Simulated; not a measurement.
# Calculations on SiN2H5F

**1. Relaxation**

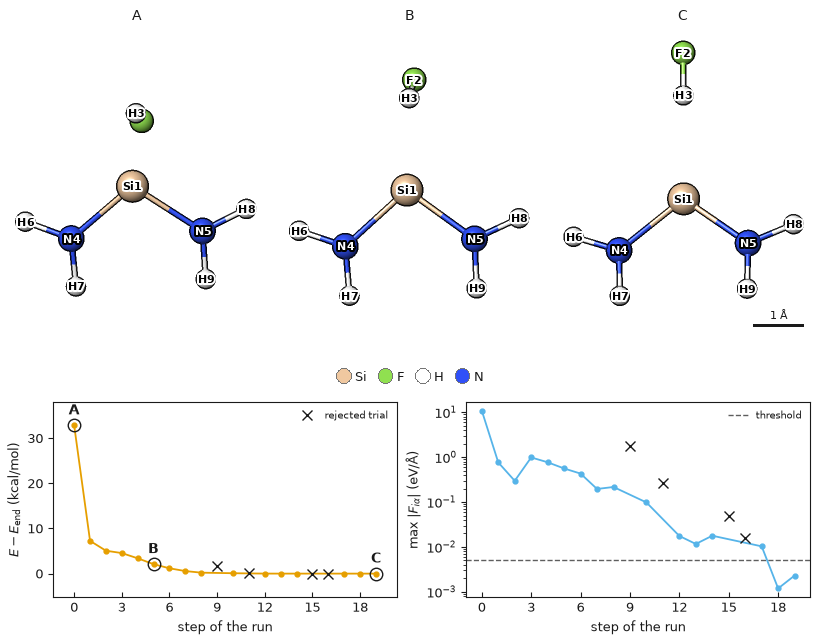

Frames of a relaxation of SiN2H5F (started from a transition state, displaced along its imaginary mode), marked on the history of the run. Style: ball-and-stick. Shown at a tilt.

Computed with RKS PBE0-D4/def2-TZVP.

Input
```yaml
crystal:
  periodic: [false, false, false]
  atoms:
    - {symbol: Si, position_ang: [0.663714, 0.207388, -0.241073]}
    - {symbol: F, position_ang: [-0.017240, -1.545162, -1.692606]}
    - {symbol: H, position_ang: [0.629795, -1.079766, -1.642427]}
    - {symbol: N, position_ang: [-0.639010, 1.286615, -0.357862]}
    - {symbol: N, position_ang: [0.522037, -0.525352, 1.281616]}
    - {symbol: H, position_ang: [-0.826933, 1.762446, -1.227217]}
    - {symbol: H, position_ang: [-1.310872, 1.481817, 0.356428]}
    - {symbol: H, position_ang: [1.129103, -1.289059, 1.537880]}
    - {symbol: H, position_ang: [-0.150594, -0.298927, 1.985261]}
basis:
  gaussian: {orbitals: def2-TZVP}
hamiltonian: {xc: pbe0, dispersion: d4}
relax: {f_tol: 0.005, max_steps: 200}
```

Launched with:
```bash
dft run in.yaml --threads 4 --pin off --events-out ev --progress --plain --max-ram 9574MiB
```

Describe the path.

Answer. The atom that moves furthest after the best rigid fit is F2 (1.39 Å). Largest moves by element: F 1.39 Å, Si 0.70 Å, H 0.63 Å, N 0.25 Å. Among the contacts that change: Si1–F2 2.375 → 3.240 Å, Si1–H3 1.903 → 2.296 Å, F2–H3 0.799 → 0.944 Å, N4–H7 1.000 → 1.009 Å. Among the angles between lasting bonds that change: N4–Si1–N5 105.8° → 102.7°. The energy falls by 32.8 kcal/mol in 15 accepted moves (19 points after the start). Largest force component: 11 eV/Å at the start, 0.0023 eV/Å at the end. The line search rejected the trial steps at points 9, 11, 15, 16 of the run, counted from 0. The run took 27 s on 4 threads of Arm Neoverse V2, with other jobs on the host. From step 0 to 5: F2 moves most (0.89 Å), energy −30.7 kcal/mol. From step 5 to 19: F2 moves most (0.60 Å), energy −2.09 kcal/mol.

```json
{"step": "0", "E − E(0), kcal/mol": "0.00", "largest force component, eV/Å": "10.9040", "note": ""}
{"step": "1", "E − E(0), kcal/mol": "-25.58", "largest force component, eV/Å": "0.7644", "note": ""}
{"step": "2", "E − E(0), kcal/mol": "-27.76", "largest force component, eV/Å": "0.2974", "note": ""}
{"step": "3", "E − E(0), kcal/mol": "-28.28", "largest force component, eV/Å": "0.9877", "note": ""}
{"step": "4", "E − E(0), kcal/mol": "-29.44", "largest force component, eV/Å": "0.7703", "note": ""}
{"step": "5", "E − E(0), kcal/mol": "-30.74", "largest force component, eV/Å": "0.5604", "note": ""}
{"step": "6", "E − E(0), kcal/mol": "-31.66", "largest force component, eV/Å": "0.4308", "note": ""}
{"step": "7", "E − E(0), kcal/mol": "-32.27", "largest force component, eV/Å": "0.1957", "note": ""}
{"step": "8", "E − E(0), kcal/mol": "-32.62", "largest force component, eV/Å": "0.2167", "note": ""}
{"step": "9", "E − E(0), kcal/mol": "-31.11", "largest force component, eV/Å": "1.7677", "note": "rejected"}
{"step": "10", "E − E(0), kcal/mol": "-32.75", "largest force component, eV/Å": "0.0980", "note": ""}
{"step": "11", "E − E(0), kcal/mol": "-32.61", "largest force component, eV/Å": "0.2663", "note": "rejected"}
{"step": "12", "E − E(0), kcal/mol": "-32.83", "largest force component, eV/Å": "0.0175", "note": ""}
{"step": "13", "E − E(0), kcal/mol": "-32.83", "largest force component, eV/Å": "0.0116", "note": ""}
{"step": "14", "E − E(0), kcal/mol": "-32.83", "largest force component, eV/Å": "0.0178", "note": ""}
{"step": "15", "E − E(0), kcal/mol": "-32.83", "largest force component, eV/Å": "0.0484", "note": "rejected"}
{"step": "16", "E − E(0), kcal/mol": "-32.83", "largest force component, eV/Å": "0.0162", "note": "rejected"}
{"step": "17", "E − E(0), kcal/mol": "-32.83", "largest force component, eV/Å": "0.0103", "note": ""}
{"step": "18", "E − E(0), kcal/mol": "-32.84", "largest force component, eV/Å": "0.0012", "note": ""}
{"step": "19", "E − E(0), kcal/mol": "-32.84", "largest force component, eV/Å": "0.0023", "note": ""}
```

**2. Relaxation**

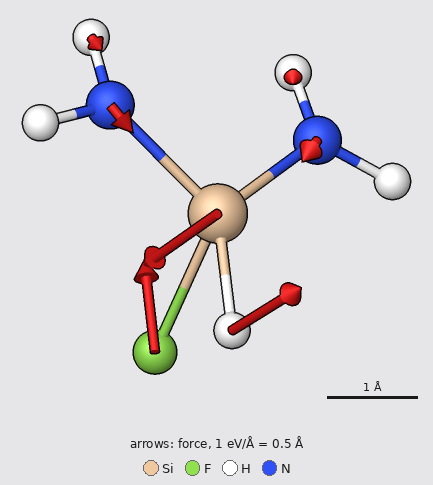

Starting geometry of SiN₂H₅F (started from a transition state, displaced along its imaginary mode) with the computed forces as red arrows. The picture is a ball-and-stick view, seen at a tilt.

The calculation used RKS PBE0-D4/def2-TZVP. Settings: force threshold 0.005 eV/Å; at most 200 steps.

**What follows when this structure is relaxed?**

It isn't relaxed: the largest force vector, on the Si atom, is 3.15 eV/Å. The final displacements follow the starting forces only in part (cosine between the two patterns 0.48). Over 15 accepted moves (16 points after the start) the energy falls by 219.8 kJ/mol. The largest force component goes from 2.5 to 0.0033 eV/Å. The line search rejected the trial step at point 7 of the run, counted from 0. An H atom moves most after the best rigid fit: 0.95 Å. Largest moves by element: H 0.95 Å, F 0.41 Å, Si 0.24 Å, N 0.22 Å. Among the contacts that change: F–Si 1.844 → 1.604 Å, N–Si 1.725 → 1.694 Å, H–Si 1.467 → 1.482 Å, H–N 1.015 → 1.006 Å. Among the angles between lasting bonds that change: F–Si–H 58.5° → 104.4°, H–Si–N 128.4° → 106.2°, F–Si–N 113.0° → 103.7°.

**3. Reaction**

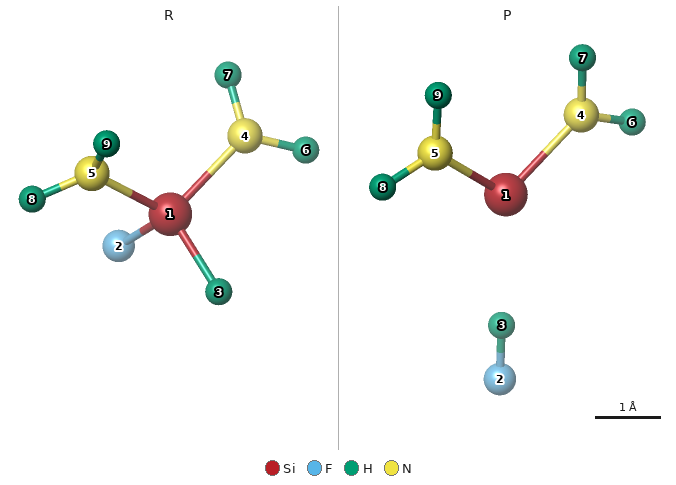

Reactant (R) and product (P) of one elementary step of SiN2H5F. A ball-and-stick model, seen at a tilt.

Stationary points at PBE0-D4/def2-TZVP, single-point energies with PBE-QIDH, BLYP-D4, B97M-V, wB97X-V, r2SCAN-D4, PBE-D4 (def2-TZVPP where no basis is named). The energies are electronic, without zero-point or thermal terms, and both ends are the minima reached downhill from the saddle, with any fragments still in contact.

R:
```xyz
9

Si    0.1942   -0.2703   -0.4403
F    -0.5193   -1.5603   -1.0714
H     1.3812   -0.0490   -1.2997
N    -0.6918    1.1725   -0.4801
N     0.4264   -0.6943    1.1886
H    -0.6787    1.7735   -1.2868
H    -1.5168    1.3038    0.0818
H     0.6183   -1.6450    1.4551
H     0.7866   -0.0309    1.8529
```

P:
```xyz
9

Si    0.0537   -0.1378   -0.1863
F     0.7943   -1.9753   -2.7505
H     0.5780   -1.4409   -2.0028
N    -0.7605    1.3580   -0.1544
N     0.3831   -0.4193    1.4611
H    -1.0817    1.7789   -1.0108
H    -0.9823    1.9214    0.6522
H     0.8698   -1.2534    1.7459
H     0.1457    0.1684    2.2456
```

What is the transition state like, and how high is the barrier?

Counted by bonded pieces, R holds SiH₅N₂F and P holds HF + SiH₄N₂. From R over the saddle to P, a bond forms: F2–H3 (2.44 → 1.22 → 0.94 Å). Bonds break: Si1–F2 (1.60 → 2.11 → 3.24 Å), Si1–H3 (1.48 → 1.61 → 2.30 Å). The saddle has one imaginary mode, 1256i cm⁻¹. With PBE-QIDH the barrier is 89.2 kcal/mol from R and 25.6 kcal/mol from P, and P lies 63.6 kcal/mol above R.

```
    level  barrier from R (kcal/mol)  barrier from P (kcal/mol)  P less R (kcal/mol)
 PBE-QIDH                       89.2                       25.6                 63.6
  BLYP-D4                       74.7                       20.5                 54.2
   B97M-V                       84.8                       21.7                 63.1
  wB97X-V                       86.6                       23.8                 62.8
r2SCAN-D4                       82.1                       19.1                 63.1
   PBE-D4                       72.8                       18.6                 54.2
```

Saddle geometry:

```xyz
9

Si    0.5259    0.0347   -0.3359
F    -0.1765   -1.5300   -1.5571
H     0.8665   -0.8988   -1.6073
N    -0.6197    1.2807   -0.3745
N     0.5420   -0.5265    1.2613
H    -0.8327    1.7579   -1.2337
H    -1.2912    1.4751    0.3506
H     1.1229   -1.3018    1.5299
H    -0.1372   -0.2914    1.9666
```

The saddle point in the same view, with dashed sticks for the bonds that form or break:

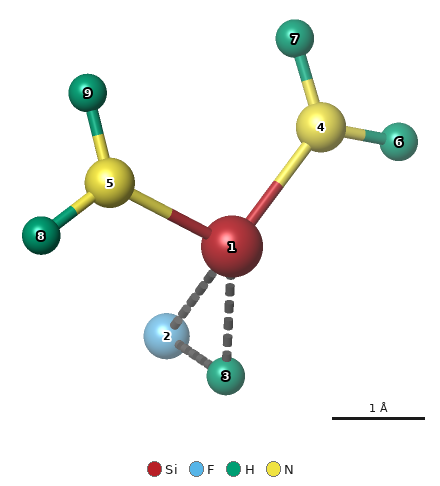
